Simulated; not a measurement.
**1T-HfSSe monolayer in a perpendicular field**

Aim: how the 1T-HfSSe monolayer screens a field along its normal, and what the field does to its bands. A positive field points along +c.

Method: plane-wave DFT, PBE-D3(BJ), built-in PAW (set soft_1); PAW set soft_1.

### 1. The starting structure

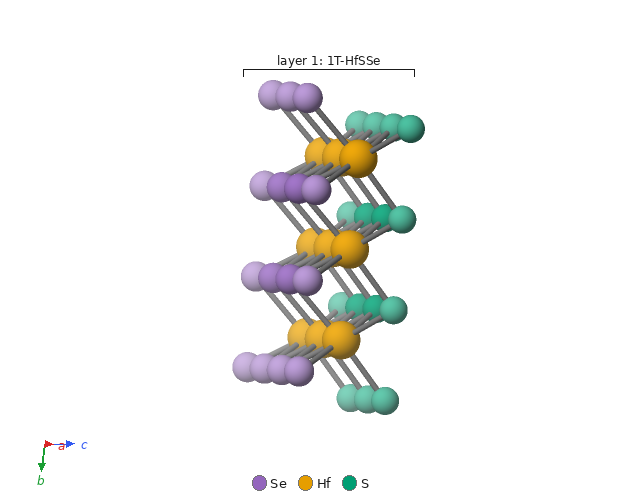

Start, viewed from the side, with the c axis across the page; selenium purple, hafnium orange, sulfur teal. 2×2×1 cells are drawn. Some periodic images of atoms are drawn too.

The cell holds 3 atoms: 1 Se, 1 Hf and 1 S. Cell: a = 3.700 Å, b = 3.700 Å, c = 37.762 Å, α = 90.0°, β = 90.0°, γ = 120.0°. Vacuum lies along c.

### 2. Relaxing the slab

The starting cell is a guess, so the in-plane lattice and the atoms are relaxed first, with the slab cut off from its images along the normal.

Contents of input.yaml:

```yaml
crystal:
  lattice:
    - [3.7, 0.0, 0.0]
    - [-1.85, 3.204293994, 0.0]
    - [0.0, 0.0, 37.7621215742]
  atoms:
    - { symbol: Se, position: [0.6666666667, 0.3333333333, 0.4554828829] }
    - { symbol: Hf, position: [0.0, 0.0, 0.5032135892] }
    - { symbol: S, position: [0.3333333333, 0.6666666667, 0.5445171171] }
  periodic: [true, true, false]
kpoints:
  mp_grid: { grid: [12, 12, 1] }
hamiltonian:
  xc: pbe
  dispersion: d3bj
  pseudopotentials: { kind: paw, paw: { folder: soft_1 } }
scf:
  occupations: { method: fermi_dirac, width: 0.05 }
  convergence: { dr2_threshold: 1.0e-09 }
relax:
  f_tol: 0.004
  max_steps: 90
  cell: {}
output:
  write_potential: true
  write_density: true
  volumetric_format: npy
```

The run is started by

```bash
> dft run input.yaml --threads 2 --pin off --max-ram 3072MiB --backend cpu --events-out ev --progress --plain --runs-dir out
```

Numbers of over 12 decimals in the logs are rounded to 6 here.

The log of the run:

```text
Warning: relax.cell: scf.convergence.dr2_threshold = 1e-9 eV is looser than the 1.68023650861e-10 eV advised for a relaxation that steers and ends on the stress (1e-10 eV for each atom of the cell: 3, times the square of relax.cell.stress_2d_tol = 0.05 N/m over 13.4 Å (the atoms' height at the walk's start and 5 Å past either face), 3.742e-2 GPa, over a crystal's default 0.05). What an SCF threshold leaves in a stress goes as its square root, and in the free energy as the threshold itself, and one threshold admits the most on a small cell: [figures from the program's tests cut] Set scf.convergence.dr2_threshold to 1.68023650861e-10 eV or tighter. [rest of the remark cut]
Engine: dft, x86_64-unknown-linux-gnu
Pseudopotentials: kind: paw
Pseudopotential: Se, paw, valence charge 16, recommended cutoff 420 eV (normal), soft_1/Se.paw
Pseudopotential: Hf, paw, valence charge 26, recommended cutoff 420 eV (normal), soft_1/Hf.paw
Pseudopotential: S, paw, valence charge 6, recommended cutoff 420 eV (normal), soft_1/S.paw
Functional definition: PBE
  parameter kappa = 0.804
  parameter beta = 0.066725
  exchange = pbe_x(kappa = kappa, mu = beta*pi^2/3)
  correlation = pbe_c(beta = beta)
Crystal: 3 atoms, lattice volume = 447.703 Å³
Basis set: ecut = 420 eV, 8755 PW (Γ), exchange–correlation on 50×50×512 points (8 copies of the dense FFT grid, shifted against one another)
Bands: 29, of which v1, the nominal top of the filled ones, is band 24 counted from 1 (23 counted from 0)
Symmetry: 6 space group operations
Space group: P3m1 (ITA 156), of the structure as read, at distance tolerance 7.7e-5 Å
k-points: 19 of 144 (time reversal used)
Non-local potential: Se, projectors of the file, l = 0: 2, l = 1: 2, l = 2: 3, l = 3: 1
Non-local potential: Hf, projectors of the file, l = 0: 3, l = 1: 2, l = 2: 2, l = 3: 3
Non-local potential: S, projectors of the file, l = 0: 2, l = 1: 2, l = 2: 1
PAW form: soft (Blöchl's): semilocal exchange-correlation on the pseudo side does not see the compensation charge
PAW one-centre angular grid: Se, 590 points (default); XC on 64 Gauss nodes
PAW one-centre angular grid: Hf, 590 points (default); XC on 64 Gauss nodes
PAW one-centre angular grid: S, 110 points (default); XC on 64 Gauss nodes
Initial density: superposition of atomic densities (neutral atoms: chi_scale 0, normalization atom)
Initial wavefunctions: pseudopotential atomic-orbital guess
Functional: x = pbe(κ = 0.804, μ = 0.219515), c = pbe(β = 0.066725)
SCF iter   1: F=—  HF=-22098.955811 eV  |F-HF|=—  |Δ(HF+E_count)|=         —  Δρ=1.95e-2  dr2=3.33e0  ethr=3.10e-3  ⟨swp⟩=15.1  Hψ=3662  notcnv=0
preconditioner: auto → Resta (q_TF=auto, 1.880 Å⁻¹)  ε∞=1.7  [insulator: Δε(μ)=1.218 eV  Ē_g=11.582 eV  σ=0.050 eV  W_gap=1.00  n_scr=22 (ndim 8)  ℏωp=9.6 eV  f_vac=0.809  D(μ)=0.00/eV (n_scr^D=0)  ε∞_Penn≈1.7  vacuum switching on, ρ_ref=9.7e-3 e/Å³]
SCF iter   2: F=—  HF=-22098.396851 eV  |F-HF|=—  |Δ(HF+E_count)|=   5.59e-1  Δρ=1.08e-2  dr2=1.71e0  ethr=3.10e-3  ⟨swp⟩=4.1  Hψ=1330  notcnv=0  defer=12
preconditioner: auto → LDOS  [insulator: Δε(μ)=0.244 eV  Ē_g=11.941 eV  σ=0.050 eV  W_gap=0.70  n_scr=22 (ndim 8)  ℏωp=9.6 eV  f_vac=0.811  D(μ)=0.50/eV (n_scr^D=4)  ε∞_Penn≈1.6  β→1.0]
SCF iter   3: F=—  HF=-22098.235490 eV  |F-HF|=—  |Δ(HF+E_count)|=   1.61e-1  Δρ=5.66e-3  dr2=7.60e-1  ethr=3.10e-3  ⟨swp⟩=5.2  Hψ=1248  notcnv=0  defer=12
SCF iter   4: F=—  HF=-22098.144635 eV  |F-HF|=—  |Δ(HF+E_count)|=   9.09e-2  Δρ=2.70e-3  dr2=1.64e-1  ethr=1.58e-3  ⟨swp⟩=3.6  Hψ=984  notcnv=0  defer=7
SCF iter   5: F=—  HF=-22098.120199 eV  |F-HF|=—  |Δ(HF+E_count)|=   2.44e-2  Δρ=9.97e-4  dr2=1.72e-2  ethr=3.43e-4  ⟨swp⟩=3.9  Hψ=993  notcnv=0  defer=7
SCF iter   6: F=—  HF=-22098.119730 eV  |F-HF|=—  |Δ(HF+E_count)|=   4.69e-4  Δρ=4.25e-4  dr2=8.43e-4  ethr=3.58e-5  ⟨swp⟩=2.6  Hψ=1146  notcnv=0  defer=7
SCF iter   7: F=—  HF=-22098.119501 eV  |F-HF|=—  |Δ(HF+E_count)|=   2.30e-4  Δρ=1.69e-4  dr2=1.05e-4  ethr=1.76e-6  ⟨swp⟩=2.9  Hψ=1066  notcnv=0  defer=7
SCF iter   8: F=—  HF=-22098.119523 eV  |F-HF|=—  |Δ(HF+E_count)|=   2.22e-5  Δρ=4.29e-5  dr2=1.46e-5  ethr=2.19e-7  ⟨swp⟩=2.9  Hψ=1115  notcnv=0  defer=7
SCF iter   9: F=—  HF=-22098.119510 eV  |F-HF|=—  |Δ(HF+E_count)|=   1.31e-5  Δρ=1.63e-5  dr2=1.73e-6  ethr=3.03e-8  ⟨swp⟩=3.1  Hψ=958  notcnv=0  defer=7
SCF iter  10: F=—  HF=-22098.119586 eV  |F-HF|=—  |Δ(HF+E_count)|=   7.67e-5  Δρ=4.06e-6  dr2=4.06e-8  ethr=3.61e-9  ⟨swp⟩=2.9  Hψ=1103  notcnv=0  defer=7
SCF iter  11: F=—  HF=-22098.119586 eV  |F-HF|=—  |Δ(HF+E_count)|=   1.65e-7  Δρ=9.54e-7  dr2=6.61e-9  ethr=8.47e-11  ⟨swp⟩=4.2  Hψ=1483  notcnv=0  defer=7
SCF iter  12: F=-22098.119586 eV  HF=-22098.119586 eV  |F-HF|=1.67e-9  |Δ(HF+E_count)|=   1.41e-8  Δρ=2.20e-7  dr2=1.36e-10  ethr=2.08e-12  ⟨swp⟩=10.5  Hψ=4653  notcnv=0
SCF 1 converged in 12 iterations: F = -22098.119586 eV  dr2 = 1.36e-10
  greatest PAW one-centre occupation: 1.000 electrons in one spin orbital (limit 2), on the Se atom at site 0 (counted from 0), in its partial waves of l = 2
relax step   1: F+E_penalty+E_count = -22098.11958641 eV  Δ(F+E_penalty+E_count) = +0.000e0 eV  max|allowed force component| = 1.799e0 eV/Å  Δτ_max = 0.0000 Å  P = -3.893 N/m  Ω = 447.703 Å³  fix = [c, alpha, beta]  reactions: c -0.000 N/m  (12 SCF iters, accepted)
Crystal: 3 atoms, lattice volume = 444.463 Å³
Basis set: ecut = 420 eV, 8707 PW (Γ), exchange–correlation on 50×50×512 points (8 copies of the dense FFT grid, shifted against one another)
Initial density: handed on by an earlier stage of this run
Initial wavefunctions: those handed on with the density
iter 1 solved again at ethr=5.82e-4 eV; its pass at ethr=3.10e-3 eV (dr2=2.79e-1 eV) is discarded
SCF iter   1: F=—  HF=-22098.493435 eV  |F-HF|=—  |Δ(HF+E_count)|=         —  Δρ=4.27e-3  dr2=2.86e-1  ethr=5.82e-4  ⟨swp⟩=2.0  Hψ=3999  notcnv=0
preconditioner: auto → Resta (q_TF=auto, 1.883 Å⁻¹)  ε∞=1.6  [insulator: Δε(μ)=0.712 eV  Ē_g=12.067 eV  σ=0.050 eV  W_gap=1.00  n_scr=22 (ndim 8)  ℏωp=9.6 eV  f_vac=0.825  D(μ)=0.00/eV (n_scr^D=0)  ε∞_Penn≈1.6  vacuum switching on, ρ_ref=1.1e-2 e/Å³]
SCF iter   2: F=—  HF=-22098.455942 eV  |F-HF|=—  |Δ(HF+E_count)|=   3.75e-2  Δρ=2.67e-3  dr2=1.02e-1  ethr=5.82e-4  ⟨swp⟩=4.8  Hψ=1098  notcnv=0
SCF iter   3: F=—  HF=-22098.433587 eV  |F-HF|=—  |Δ(HF+E_count)|=   2.24e-2  Δρ=1.06e-3  dr2=8.79e-3  ethr=2.13e-4  ⟨swp⟩=4.0  Hψ=1135  notcnv=0  defer=2
SCF iter   4: F=—  HF=-22098.434275 eV  |F-HF|=—  |Δ(HF+E_count)|=   6.88e-4  Δρ=7.27e-4  dr2=1.35e-2  ethr=1.83e-5  ⟨swp⟩=3.8  Hψ=1229  notcnv=0  defer=3
[...]
SCF iter   1: F=—  HF=-22098.441179 eV  |F-HF|=—  |Δ(HF+E_count)|=         —  Δρ=6.00e-4  dr2=4.72e-3  ethr=1.08e-5  ⟨swp⟩=3.0  Hψ=3345  notcnv=0
preconditioner: auto → Resta (q_TF=auto, 1.884 Å⁻¹)  ε∞=1.6  [insulator: Δε(μ)=0.766 eV  Ē_g=12.022 eV  σ=0.050 eV  W_gap=1.00  n_scr=22 (ndim 8)  ℏωp=9.7 eV  f_vac=0.822  D(μ)=0.00/eV (n_scr^D=0)  ε∞_Penn≈1.6  vacuum switching on, ρ_ref=1.0e-2 e/Å³]
SCF iter   2: F=—  HF=-22098.440692 eV  |F-HF|=—  |Δ(HF+E_count)|=   4.86e-4  Δρ=3.91e-4  dr2=2.83e-3  ethr=9.83e-6  ⟨swp⟩=2.9  Hψ=877  notcnv=0
SCF iter   3: F=—  HF=-22098.440271 eV  |F-HF|=—  |Δ(HF+E_count)|=   4.21e-4  Δρ=1.90e-4  dr2=5.26e-4  ethr=5.90e-6  ⟨swp⟩=3.0  Hψ=1001  notcnv=0
SCF iter   4: F=—  HF=-22098.440224 eV  |F-HF|=—  |Δ(HF+E_count)|=   4.68e-5  Δρ=1.20e-4  dr2=1.51e-4  ethr=1.10e-6  ⟨swp⟩=2.7  Hψ=731  notcnv=0
SCF iter   5: F=—  HF=-22098.440210 eV  |F-HF|=—  |Δ(HF+E_count)|=   1.45e-5  Δρ=4.91e-5  dr2=1.49e-5  ethr=3.14e-7  ⟨swp⟩=2.8  Hψ=915  notcnv=0
SCF iter   6: F=—  HF=-22098.440219 eV  |F-HF|=—  |Δ(HF+E_count)|=   9.46e-6  Δρ=1.99e-5  dr2=1.28e-6  ethr=3.11e-8  ⟨swp⟩=2.6  Hψ=1013  notcnv=0
SCF iter   7: F=—  HF=-22098.440301 eV  |F-HF|=—  |Δ(HF+E_count)|=   8.17e-5  Δρ=3.01e-6  dr2=3.91e-8  ethr=2.67e-9  ⟨swp⟩=3.1  Hψ=1061  notcnv=0
SCF iter   8: F=—  HF=-22098.440301 eV  |F-HF|=—  |Δ(HF+E_count)|=   1.87e-8  Δρ=7.52e-7  dr2=1.45e-9  ethr=8.14e-11  ⟨swp⟩=3.4  Hψ=1214  notcnv=0
SCF iter   9: F=-22098.440301 eV  HF=-22098.440301 eV  |F-HF|=1.97e-9  |Δ(HF+E_count)|=   5.22e-9  Δρ=2.81e-7  dr2=2.06e-10  ethr=2.08e-12  ⟨swp⟩=12.2  Hψ=4336  notcnv=0
SCF 3 converged in 9 iterations: F = -22098.440301 eV  dr2 = 2.06e-10
relax step   3: F+E_penalty+E_count = -22098.44030086 eV  Δ(F+E_penalty+E_count) = -7.311e-3 eV  max|allowed force component| = 2.691e-2 eV/Å  Δτ_max = 0.0303 Å  P = -0.227 N/m  Ω = 443.177 Å³  energy of the carried Pulay correction = +1.037e-4 eV  fix = [c, alpha, beta]  reactions: c -0.000 N/m  (9 SCF iters, accepted)
[...]
relax step   4: F+E_penalty+E_count = -22098.44059793 eV  Δ(F+E_penalty+E_count) = -2.971e-4 eV  max|allowed force component| = 5.815e-3 eV/Å  Δτ_max = 0.0002 Å  P = -0.054 N/m  Ω = 442.007 Å³  energy of the carried Pulay correction = +1.307e-4 eV  fix = [c, alpha, beta]  reactions: c -0.000 N/m  (8 SCF iters, accepted)
[...]
relax step   5: F+E_penalty+E_count = -22098.44062978 eV  Δ(F+E_penalty+E_count) = -3.185e-5 eV  max|allowed force component| = 2.122e-3 eV/Å  Δτ_max = 0.0007 Å  P = -0.000 N/m  Ω = 441.538 Å³  energy of the carried Pulay correction = +1.415e-4 eV  fix = [c, alpha, beta]  reactions: c -0.000 N/m  (7 SCF iters, accepted)
Initial wavefunctions: pseudopotential atomic-orbital guess (no wavefunctions were taken with the density)
iter 1 solved again at ethr=2.01e-6 eV; its pass at ethr=3.10e-3 eV (dr2=9.64e-4 eV) is discarded
SCF iter   1: F=—  HF=-22098.440355 eV  |F-HF|=—  |Δ(HF+E_count)|=         —  Δρ=7.31e-6  dr2=2.12e-7  ethr=2.01e-6  ⟨swp⟩=4.9  Hψ=5714  notcnv=0
eigensolver tolerance schedule: the retry pair's looser diagonalisation over-reported the residual by 4539.08 of it (diagonalisation noise at an unbounded share of the residual, at the tolerance the schedule requests for it); recorded, not acted on — ethr = c·dr2/N_el stays at c = 1.0e-1
preconditioner: auto → Resta (q_TF=auto, 1.885 Å⁻¹)  ε∞=1.6  [insulator: Δε(μ)=0.726 eV  Ē_g=12.031 eV  σ=0.050 eV  W_gap=1.00  n_scr=22 (ndim 8)  ℏωp=9.7 eV  f_vac=0.822  D(μ)=0.00/eV (n_scr^D=0)  ε∞_Penn≈1.6  vacuum switching on, ρ_ref=1.0e-2 e/Å³]
SCF iter   2: F=—  HF=-22098.440446 eV  |F-HF|=—  |Δ(HF+E_count)|=   9.09e-5  Δρ=5.44e-6  dr2=2.90e-7  ethr=4.42e-10  ⟨swp⟩=5.9  Hψ=2094  notcnv=0
SCF iter   3: F=—  HF=-22098.440446 eV  |F-HF|=—  |Δ(HF+E_count)|=   5.78e-8  Δρ=2.81e-6  dr2=2.83e-8  ethr=4.42e-10  ⟨swp⟩=3.1  Hψ=836  notcnv=0
SCF iter   4: F=—  HF=-22098.440446 eV  |F-HF|=—  |Δ(HF+E_count)|=   5.70e-9  Δρ=1.47e-6  dr2=3.72e-8  ethr=5.89e-11  ⟨swp⟩=3.0  Hψ=1016  notcnv=0
SCF iter   5: F=—  HF=-22098.440446 eV  |F-HF|=—  |Δ(HF+E_count)|=  5.02e-10  Δρ=6.81e-7  dr2=1.10e-8  ethr=5.89e-11  ⟨swp⟩=2.6  Hψ=729  notcnv=0
SCF iter   6: F=—  HF=-22098.440446 eV  |F-HF|=—  |Δ(HF+E_count)|=   1.05e-9  Δρ=3.79e-7  dr2=1.26e-9  ethr=2.29e-11  ⟨swp⟩=2.5  Hψ=754  notcnv=0
SCF iter   7: F=-22098.440446 eV  HF=-22098.440446 eV  |F-HF|=1.31e-10  |Δ(HF+E_count)|=  4.47e-10  Δρ=2.00e-7  dr2=3.50e-10  ethr=2.08e-12  ⟨swp⟩=16.1  Hψ=4649  notcnv=0
SCF 6 converged in 7 iterations: F = -22098.440446 eV  dr2 = 3.50e-10
relax step   6: F+E_penalty+E_count = -22098.44044602 eV  Δ(F+E_penalty+E_count) = +1.838e-4 eV  max|allowed force component| = 2.107e-3 eV/Å  Δτ_max = 0.0000 Å  P = +0.003 N/m  Ω = 441.538 Å³  fix = [c, alpha, beta]  reactions: c +0.000 N/m  stress off target by 3.36e-3 N/m on what of the cell is left free  SCF on the basis re-selected at this cell (its energy is not comparable with the rows above)  (7 SCF iters)
basis re-selected at this cell: Δ(F+E_penalty+E_count) = +1.838e-4 eV, ΔP = +0.003 N/m vs the last step (what re-selecting the basis moved, of the pressure what is left beyond the Pulay correction that the steps carried, after the strain that the cell walked since its last selection, with what the two solves' SCF thresholds leave and, on support functions, any second-order correction that the steps lacked; it is no m [...]
SCF converged after 7 iterations
Free energy (F): -22098.440446 eV
Harris-Foulkes:  -22098.440446 eV  (|F-HF|=1.31e-10)
Internal energy: -22098.440417 eV  (E = F + TS)
E sigma→0 (E₀):  -22098.440432 eV
Entropy (-TS):   -0.000029 eV (-0.010 meV/atom)
Fermi energy:    -5.376039 eV
--- Per-component energies (eV) ---
  E_band       = -1305.643215
  E_kinetic    = 621.419221
  E_local      = -155517.629676  (includes V_loc(G=0)·N_el)
  E_nonlocal   = -259.476358
  E_hartree    = 77266.900611
  E_xc         = -440.185623
  E_vxc        = -427.341644  (∫ρ·V_xc dr)
  E_paw        = -10435.847973  (= ΣΔE_a)
  E_vpaw       = -256.412882  (= ΣTr[D̂ρ^β])
  E_aug_tail   = -0.000292  (compensation charges beyond the density's cutoff)
  E_ewald      = 66667.103880
  E_disp       = -0.724209  (pairwise vdW)
  E_smearing   = -0.000029  (= −TS)
  E_closure    = 0.000000  (closes the sum)
  Σ components = -22098.440446   (vs F -22098.440446, Δ=0.00e0)
--- Forces (eV/Å), atoms counted from 1 ---
  atom   1  Se     0.00000000     0.00000000     0.00045084
  atom   2  Hf     0.00000000    -0.00000000    -0.00210875
  atom   3  S     -0.00000000    -0.00000000     0.00165375
  max |Σ_I F_I| component: 4.16e-6 eV/Å
--- 2D stress c σ (N/m, compression-positive) ---
        0.003365       0.000000       0.000000
       -0.000000       0.003365       0.000000
        0.000000       0.000000       0.000000
  P = ½ c Tr σ = 0.0034 N/m
--- Band table (eV; the first three rows and the last of 19) ---
  k-point 0: bands = [... 20 lower, -8.5843, -7.0062, -5.7137, -5.7137, -4.1147, -4.1147, -3.5407, -1.1762, ... 1 higher]
  k-point 1: bands = [... 20 lower, -8.5509, -6.8485, -6.2903, -5.9434, -4.0905, -3.8422, -3.3433, -1.0760, ... 1 higher]
  k-point 2: bands = [... 20 lower, -8.4734, -7.4074, -6.5816, -6.3452, -4.2781, -3.3300, -2.9788, -1.4327, ... 1 higher]
  k-point 18: bands = [... 20 lower, -9.3042, -8.0410, -7.9252, -7.8327, -3.3592, -2.8131, -2.5627, -0.4967, ... 1 higher]
  the weakly bound empty levels are not read free of the cell's end (no_gap_told)
--- Relaxed structure (5 steps of the walk, 5 accepted, 1 SCFs on fresh bases) ---
  F+E_penalty+E_count = -22098.44044602 eV   max|allowed force component| = 2.107e-3 eV/Å   (the final SCF, on the basis selected at the relaxed cell)
  cell:  # Å, volume = 441.5382 Å³
    - [3.674436, 0.0, 0]
    - [-1.837218, 3.182155, 0]
    - [0, 0, 37.7621215742]
  atoms:
    - { symbol: Se, position: [0.666667, 0.333333, 0.459826] }
    - { symbol: Hf, position: [0, 0, 0.503138] }
    - { symbol: S, position: [0.333333, 0.666667, 0.540250] }
```

The job ended after 53 s (2 threads of Intel Xeon Platinum 8488C (Sapphire Rapids), shared host; peak memory 0.76 GiB; 1.7 min of CPU time).

Step by step:

```csv
step,energy less that of the first step (eV),largest force component (eV/Å),volume (Å³)
1,0.0000,1.7989,447.70
2,-0.3134,0.3290,444.46
3,-0.3207,0.0269,443.18
4,-0.3210,0.0058,442.01
5,-0.3210,0.0021,441.54
6*,-0.3209,0.0021,441.54
```

Relaxation steps marked * repeat the geometry before them on a plane-wave basis chosen anew for their cell, so energy and pressure can jump there.

The run keeps the 6 symmetry operations that it works with, so distortions that break them were not tested.

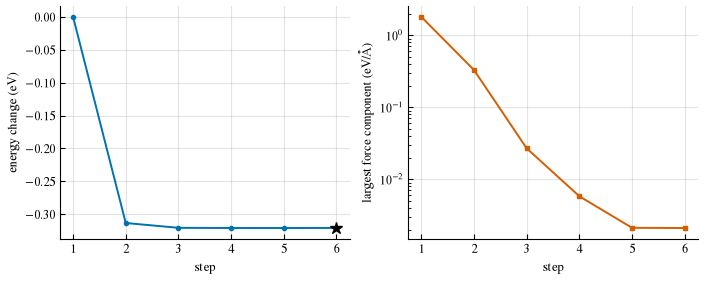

Energy and largest force along the relaxation. Stars mark steps on a basis chosen anew.

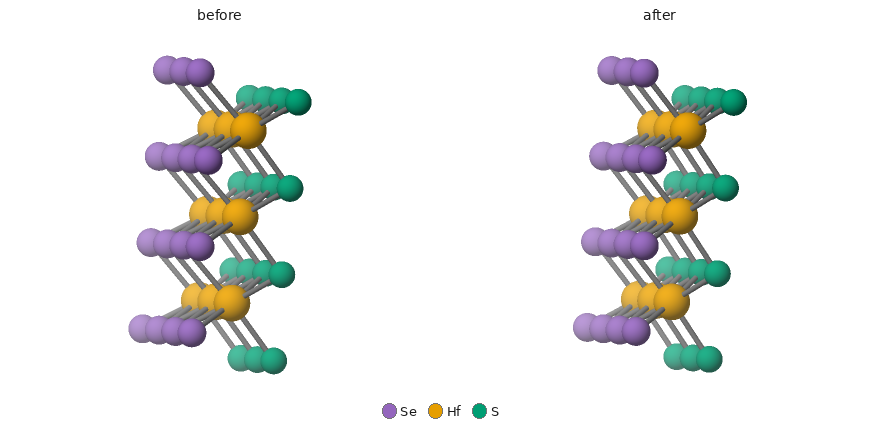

The structure before and after the relaxation, drawn at the same scale.

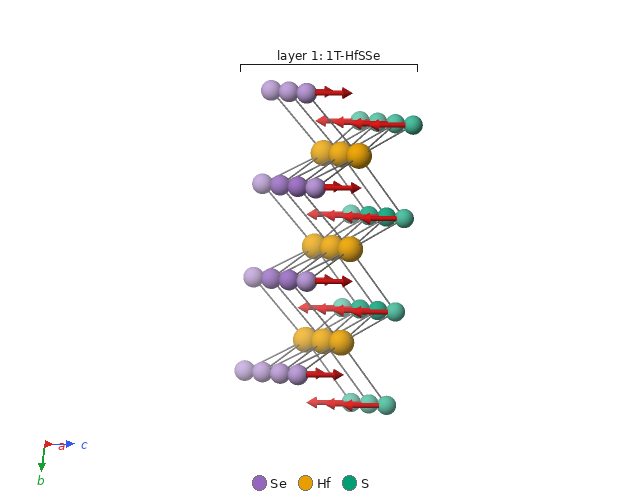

Displacements in the relaxation, exaggerated, measured against the changing cell; the longest in the cell stands for 0.16 Å. 2×2×1 cells are drawn. Some periodic images of atoms are drawn too.

```csv
cell as run,before,after,change
a (Å),3.700,3.674,-0.7 %
b (Å),3.700,3.674,-0.7 %
```

The atoms that moved most (Å, along periodic axes as changes of fractional coordinates times the final cell, across vacuum about the mean position):

```csv
atom,dx,dy,dz,length
Se1,0.000,0.000,0.164,0.164
S3,0.000,0.000,-0.161,0.161
```

Final coordinates:

```xyz
3
Lattice="3.6744 0.0000 0.0000 -1.8372 3.1822 0.0000 0.0000 0.0000 37.7621" Properties=species:S:1:pos:R:3
Se    1.8372    1.0607   17.3640
Hf    0.0000    0.0000   18.9995
S     0.0000    2.1214   20.4010
```

The lattice constant a goes from 3.700 to 3.674 Å.

(Continued in part 2 of 2.)

[Logs are printed without paths, hosts, clocks, repeated set-up lines and the standing remarks that a program may print on its own settings, such as how far it seeks lower states.]

[Hosts, paths, dates, database ids (printed as entryN), source tags and the programs' standing remarks are cut or masked in the printed files.]

[Maps of the electrostatic potential energy from the program leave out the sawtooth potential of an applied field or a dipole correction, so their vacuum need not be flat; planar profiles and work functions include it.]
